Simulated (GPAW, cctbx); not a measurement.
# How far are the atoms of 4H SiC from free atoms?

Question: by how much does bonding change the X-ray structure factors of 4H SiC, how firmly does DFT give the change, and what does a routine refinement make of it?

The start was typed in with rough parameters and relaxed. All numbers below are calculated.

**1. Relax the structure**

The density hangs on the geometry, so cell and atoms are relaxed first, with the symmetry held. The cutoff is set higher than for the density because stress converges slowly with plane waves.

Settings: GPAW 26.7.0, PBE, 670 eV, 7×7×2 k-points (along the axes of the calculation cell), Fermi–Dirac width 0.05 eV, BFGS to 0.03 eV/Å.

```text
cell
1.0
     3.090000000    0.000000000    0.000000000
    -1.545000000    2.676018498    0.000000000
     0.000000000    0.000000000   10.120000000
Si C
4 4
Direct
0.000000000 0.000000000 0.000000000
0.000000000 0.000000000 0.500000000
0.333333333 0.666666667 0.250000000
0.666666667 0.333333333 0.750000000
0.000000000 0.000000000 0.187500000
0.000000000 0.000000000 0.687500000
0.333333333 0.666666667 0.437500000
0.666666667 0.333333333 0.937500000
```

```console
$ OMP_NUM_THREADS=1 mpirun -n 8 gpaw python run.py > gpaw.log
```

```text
BFGS:    0      -59.910632        0.137813
BFGS:    1      -59.911988        0.127919
BFGS:    2      -59.914614        0.091258
BFGS:    3      -59.915434        0.104220
BFGS:    4      -59.916977        0.067142
BFGS:    5      -59.917222        0.021531
cell  3.1004 3.1004 10.1505  90.00 90.00 120.00
volume 84.500 A^3, largest force 0.021 eV/A, largest stress 0.05 GPa
```

After 5 steps the volume has changed by +1.0 % and the energy by -0.007 eV; the largest stress left is 0.05 GPa. It took 23 s on 8 cores of Arm Neoverse V2 (shared host), peak memory 1.7 GiB.

Relaxed structure: P6_3mc (no. 186), a = 3.1004 Å, b = 3.1004 Å, c = 10.1505 Å, α = 90.00°, β = 90.00°, γ = 120.00°.

| atom | mult. | x | y | z |
| --- | --- | --- | --- | --- |
| Si1 | 2 | 0 | 0 | 0.9999 |
| Si2 | 2 | 1/3 | 2/3 | 0.2499 |
| C1 | 2 | 0 | 0 | 0.1872 |
| C2 | 2 | 1/3 | 2/3 | 0.4380 |

**2. Density and charge transfer**

X-rays see the whole electron density, so the PAW density is rebuilt with its core regions. Subtracting spherical free atoms from the same code cancels the cores and leaves the deformation density Δρ, the part due to bonding.

Settings: PBE, 550 eV, 7×7×2 k-points (along the axes of the calculation cell), Fermi–Dirac width 0.05 eV; primitive cell of 8 atoms.

```console
$ OMP_NUM_THREADS=1 mpirun -n 8 gpaw python run.py > gpaw.log
```

```text
|iter:   1|       0s |  -66.177311 | -0.13 |       |
|iter:   2|       0s |  -64.723491 | -1.97 | -0.57 |
|iter:   3|       0s |  -59.871877 | -0.48 | -0.61 |
...
|iter:   7|       2s |  -59.906203c| -5.08 | -3.00 |
|iter:   8|       2s |  -59.906203c| -6.53 | -3.62 |
|iter:   9|       2s |  -59.906204c| -7.56c| -4.22c|
```

```text
grid (36, 36, 112)  electrons 80.000  moved by bonding 2.617 e
deformation density beyond 0.5 A of the nuclei: max 0.293, min -0.163 e/A^3
atom        x       y       z   Voronoi charge  moment
Si1    0.0000  0.0000  0.9999      0.383       0.00
Si2    0.0000  0.0000  0.4999      0.383       0.00
Si3    0.3333  0.6667  0.2499      0.389       0.00
Si4    0.6667  0.3333  0.7499      0.389       0.00
C 5    0.0000  0.0000  0.1872     -0.387       0.00
C 6    0.0000  0.0000  0.6872     -0.387       0.00
C 7    0.3333  0.6667  0.4380     -0.385       0.00
C 8    0.6667  0.3333  0.9380     -0.385       0.00
mean inner potential of superposed free atoms 18.963 V
total magnetic moment 0.000 muB
```

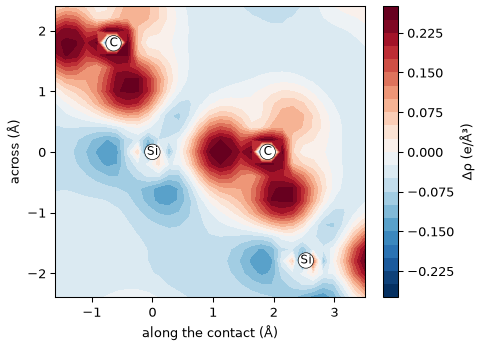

Deformation density in a plane through the shortest contact of the Si atom at the origin; red gains electrons, blue loses them.

C gains most (-0.39 e) and Si loses most (+0.39 e), in averages over each element's sites, as electronegativity suggests. Such charges fall far short of formal ones, since overlapping free atoms already put density on their neighbours. Along the shortest contact from the Si atom at the map's origin, Si–C at 1.90 Å, Δρ is +0.25 e/Å³ at the midpoint and highest, +0.29, 1.14 Å from Si (points within 0.5 Å of a nucleus left out): a bond charge, the mark of covalency, pulled towards C. At the midpoints of other shortest contacts it is -0.05 (C–C, 3.10 Å) and +0.03 (Si–Si, 3.10 Å) e/Å³. Point values carry grid noise of about 0.01 e/Å³. The run needed 9 iterations, 7.1 s.

**3. From the density to structure factors**

The Fourier components of Δρ, added to those of the free atoms, give the static X-ray structure factors; the Mott–Bethe relation turns them into the Fourier components V of the potential that fast electrons feel.

```text
static structure factors of the conventional cell: F in electrons, V (Mott-Bethe) in volts
   h  k  l      d  |F| table  |F| free   |F| DFT   change   |V| free  |V| DFT  change %
   0  0  2  5.0752     0.096     0.095     0.114    0.019     0.023    0.006    -75.1
   1  0  0  2.6850    13.698    13.721    14.226    0.505     2.455    2.258     -8.0
   1  0  1  2.5957    20.274    20.310    20.877    0.567     3.477    3.256     -6.4
   0  0  4  2.5376    41.581    41.657    42.462    0.804     6.836    6.501     -4.9
   1  0  2  2.3734    22.388    22.423    22.073   -0.351     2.969    3.017      1.6
   1  0  3  2.1032    10.949    10.949    10.665   -0.283     1.061    1.114      5.1
   1  0  4  1.8443     8.945     8.946     9.006    0.060     1.155    1.141     -1.3
   0  0  6  1.6918     0.164     0.165     0.186    0.021     0.033    0.030     -9.8
   1  0  5  1.6193    18.072    18.068    18.114    0.046     2.287    2.281     -0.3
   1  1  0  1.5502    41.277    41.261    41.214   -0.047     5.050    5.056      0.1
   1  1  2  1.4826     0.041     0.041     0.042    0.001     0.008    0.008        -
   1  0  6  1.4313    28.096    28.069    27.907   -0.162     3.133    3.151      0.6
   2  0  0  1.3425     9.535     9.525     9.207   -0.317     1.024    1.055      3.0
   2  0  1  1.3309    14.606    14.583    14.293   -0.290     1.474    1.505      2.0
```

The largest X-ray change is +0.80 e on 004, 1.9 % of |F|. For electrons V goes as (Z − F)/g², so a change of F counts against Z − F, which is small at low angle and wherever the atoms' terms cancel: |V| of 100 moves by -8.0 % (2.46 to 2.26 V) against +3.7 % in |F|. The last three rows still change by up to 0.32 e; the table stops while the angles are still low. The tabulated Hartree–Fock atoms differ from the free DFT atoms by up to 0.08 e, so the choice of reference atom matters too.

**4. Which functional?**

The same geometry is run with other functionals, to see whether the bonding signal is larger than the spread between approximations. Free atoms are LDA for LDA and PBE otherwise; meta-GGAs and hybrids keep PBE cores. Any other changed setting is in the row's label.

```
                 run  ΔF 004 (e)  ΔF 101 (e)  ΔF 100 (e)  q(C) (e)  moved (e)   time
                 PBE      +0.804      +0.567      +0.505    -0.386      2.617  7.1 s
                 LDA      +0.791      +0.559      +0.500    -0.382      2.590  6.8 s
                RPBE      +0.794      +0.563      +0.503    -0.394      2.634  7.1 s
              r2SCAN      +0.798      +0.571      +0.512    -0.420      2.773   12 s
          PBE 300 eV      +0.787      +0.553      +0.493    -0.375      2.569  4.6 s
          PBE 750 eV      +0.803      +0.566      +0.505    -0.386      2.615  8.7 s
           PBE 3×3×1      +0.814      +0.594      +0.535    -0.398      2.713  4.6 s
PBE 150 eV (unsound)      +0.611      +0.410      +0.358    -0.320      2.927  3.4 s
```

At the base's settings ΔF(004) spans +0.791 to +0.804 e, a spread of 2 % of the PBE value; over the three listed reflections the spread is at most 2 %, so sign and size hold across the functionals. The run marked unsound (cutoff far too low) misses ΔF(004) by 0.193 e. Times are from shared hosts.

**5. What a spherical-atom refinement makes of it**

Routine crystallography fits spherical atoms. To see the bias, intensities are simulated from tabulated atoms plus the DFT change ΔF, so that bonding alone can misfit (2564 reflections of the full sphere, merged to the counts below, to 0.5 Å, 0.5 % proportional noise plus counting noise, assumed isotropic U as listed, Δρ smeared by the mean U) and refined with cctbx over different ranges.

```csv
range,data,R1,GooF,U Si1 (true 0.006),U Si2 (true 0.006),U C1 (true 0.0074),U C2 (true 0.0074),largest shift (Å),"Δρ max, min (e/Å³)"
all data,327,0.0073,2.31,0.0060,0.0060,0.0076,0.0076,0.0004,"0.19, -0.14"
"low resolution, d > 0.84",87,0.0101,4.32,0.0059,0.0059,0.0079,0.0074,0.0003,"0.18, -0.10"
"high order, d < 0.75",219,0.0046,0.96,0.0060,0.0060,0.0075,0.0075,0.0006,"0.05, -0.05"
"occupancies free, d > 0.7",135,0.0088,3.32,0.0060,0.0059,0.0089,0.0090,0.0002,"0.19, -0.09"
```

With all data GooF is 2.31, so the misfit of spherical atoms stands above the noise; the top residual peak lies 0.89 Å from C and 1.03 Å from Si, between them. No U is off by more than 3 s.u. at low resolution. With Si1 held at 1 and the scale free, the other occupancies refine to Si2 0.998(0.004), C1 1.033(0.014) and C2 1.042(0.013), on sites that are all full: they absorb part of the misfit, and only ratios to the fixed site mean anything.

**6. Answer**

Bonding moves 2.62 e in the primitive cell of 4H SiC and changes the structure factors of the conventional cell in the table above by at most 0.80 e (004, 1.9 %), and among reflections above 2 % of the strongest by up to 3.7 % (100). The shortest bond, Si–C, has Δρ = +0.25 e/Å³ at its midpoint, a covalent bond charge. At the base's settings ΔF(004) spans +0.791 to +0.804 e, a spread of 2 % of the PBE value; over the three listed reflections the spread is at most 2 %, so sign and size hold across the functionals. With all data GooF is 2.31, so the misfit of spherical atoms stands above the noise. Limits: static density, frozen cores, no spin–orbit coupling.

[Outputs are excerpts: Python notices, other lines and further rows are left out; steps that failed or that the build refused (PBEsol, TPSS) are not shown.]

[Logs are printed without paths, hosts, clocks, repeated set-up lines and the standing remarks that a program may print on its own settings, such as how far it seeks lower states.]
